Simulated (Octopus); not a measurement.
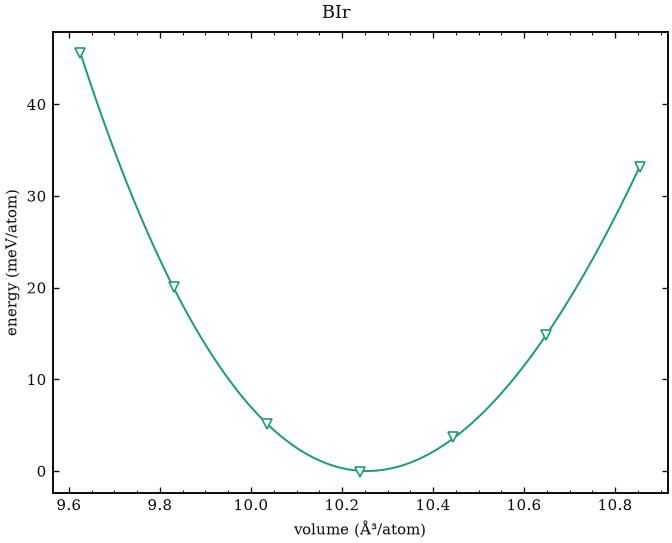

The figure shows the energy against volume for BIr, space group Pm-3m (No. 221) (cell built by us, not taken from a database).

Cell as given: a = 2.736 Å, b = 2.736 Å, c = 2.736 Å, α = 90.00°, β = 90.00°, γ = 90.00°; 2 atoms.

Method: DFT on a real-space grid with pseudopotentials, no spin polarisation; energies at scaled volumes of the given cell, shape and fractions fixed, counted from the fit's minimum, third-order Birch-Murnaghan fit (Octopus 16.4). Level: PBE.

k mesh 10×10×10; occupations Fermi–Dirac; smearing width 0.05 eV; potentials pseudodojo_pbe; program settings grid points 22,22,22.

Give the fitted equation-of-state parameters.

Answer. A third-order Birch–Murnaghan fit gives V0 = 10.26 Å³/atom, B0 = 337 GPa and B′ = 4.4.

Cost: 8 timed runs behind this (PBE equation of state; inputs of 2 atoms) took 3.6 to 30 min of wall time each (median 4.1 min), on one thread of AMD EPYC 7R43 (Zen 3). The hosts were shared with other jobs.
